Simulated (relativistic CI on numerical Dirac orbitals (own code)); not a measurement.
**Relativistic CI calculation, with input and output: Ti³⁺**

- system: Ti³⁺.
- method: Dirac-Coulomb-Breit CI, KLI orbitals optimised for each configuration, model QED (radiative potential, 1s self-energy scaled to tabulated hydrogen-like ionisation energies), valence Slater integrals scaled by 0.75, one configuration in a parametric crystal field (relativistic CI on numerical Dirac orbitals, in-house)

**The input**
```
atom Ti  Z=22  charge=3  electrons=19
nucleus A=48  rms_radius_fm=3.5921
hamiltonian dirac-coulomb  breit=on  qed=on  c_scale=1
orbitals kli  potential=per-configuration
slater_scale 0.75
correlation none
mixing on
configurations
  [Ar] 3d
end
crystal_field D4h 10Dq=16250 Ds=-680 Dt=830
```

The program writes its results to a structured record and prints no log; tables and figures of this report are taken from that record.

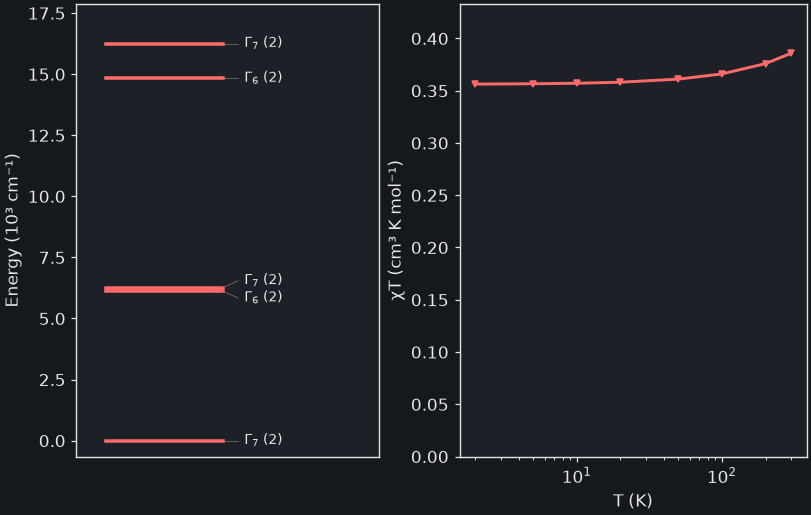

**Figure 1.** Ti³⁺ (3d) in a field of D4h symmetry with 10Dq = 16,250, Ds = −680, Dt = 830 cm⁻¹. Labels give the double-group representation and, in brackets, the degeneracy; the lowest 5 of 5 levels are drawn. One open-shell configuration in a parametric field without covalency; powder susceptibility by Van Vleck's formula. The ground level is Γ₇, a Kramers doublet, with total spin S = 0.50 (from expectation values); its principal g values, for an effective spin of 1/2, are 1.93, 1.96 and 1.96. The next level lies at 6,120 cm⁻¹ (Γ₆). The field lowers the ground state by 8,480 cm⁻¹ against the free ion. χT is 0.356 cm³ K mol⁻¹ at 2 K, 0.361 at 50 K and 0.386 at 300 K, an effective moment of 1.76 μB at room temperature.

**Key numbers**

- outcome: converged
- levels computed: 5
- hardware: 1 CPU thread, shared host
